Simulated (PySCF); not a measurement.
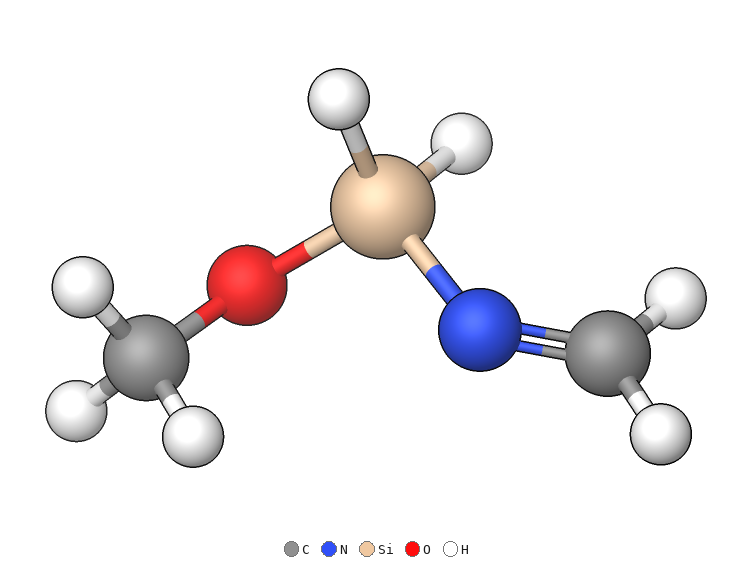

Computed geometry: PBE0-D3(BJ)/def2-SVP optimisation. No frequency run is at hand to confirm it as a minimum.

Give the structural formula.

SMILES: C=N[SiH2]OC

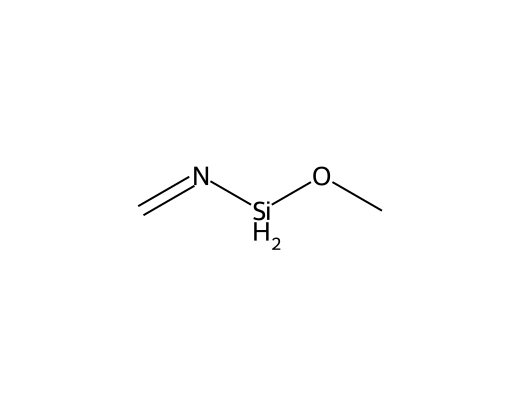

Run time: the PBE0-D3(BJ)/def2-SVP geometry optimisation behind this (12 atoms in its input) took 27 s (wall time) on one thread (processor not recorded).
